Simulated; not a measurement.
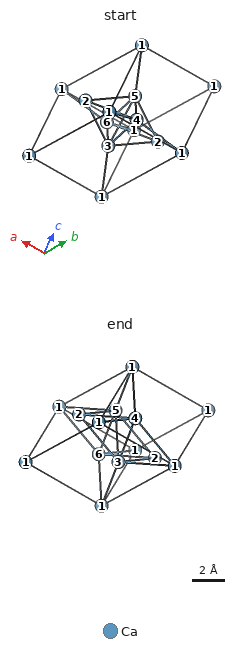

The structure of crystalline Ca (built on the Hg_14 type) (coarse preliminary run) before (top) and after (bottom) a relaxation, at one scale.

Style: ball-and-stick. Shown: the cell of the calculation, from a free direction.

Case: Hg type (P2_1/c, No. 14).

These are results of DFT PBE, scalar-relativistic, plane waves, PAW, not measurements. Set-up: plane-wave cutoff 420 eV; k-point mesh 4 × 4 × 4; occupations gaussian; smearing width 0.1 eV; no spin polarisation; cell and atoms relaxed; force threshold 0.04 eV/Å; at most 70 steps.

### Summarise the run.

Over 7 accepted moves (8 points after the start) the energy falls by 1.988 eV per cell of the calculation. Largest force component: 0.43 eV/Å at the start, 0.0035 eV/Å at the end. Pressure: 0.07 GPa at the start and −0.06 GPa at the end. At 1 point the geometry stayed and the basis and grid were re-selected for the new cell (energy shift of 1.2 meV per cell of the calculation at most each time). The largest moves relative to the cell, 1.12 Å, are those of Ca3, Ca4, Ca5 and Ca6. Ca4 goes along [2 3 2]. The volume changes by −15.9 %, with a 6.552 → 6.870 Å (+4.9 %), b 7.121 → 6.488 Å (−8.9 %), c 7.114 → 6.447 Å (−9.4 %), β 114.4° → 117.9°. Among the contacts that change: Ca3–Ca5 5.644 → 4.046 Å, Ca1–Ca3 5.267 → 3.824 Å, Ca1–Ca4 5.084 → 3.810 Å, Ca3–Ca5 (another image) 4.714 → 3.804 Å. Bond angles that change, for instance: Ca4–Ca3–Ca5 126.5° → 73.6°, Ca1–Ca3–Ca4 143.0° → 179.9°, Ca2–Ca3–Ca4 92.4° → 58.0°. The space group (tolerance 0.01 Å) goes from P2_1/c (No. 14) to Fmmm (No. 69).

Timing: the PBE cell relaxation behind this (6 atoms in its input) took 2.9 min of wall time on one thread (processor not recorded). The program was a development build.
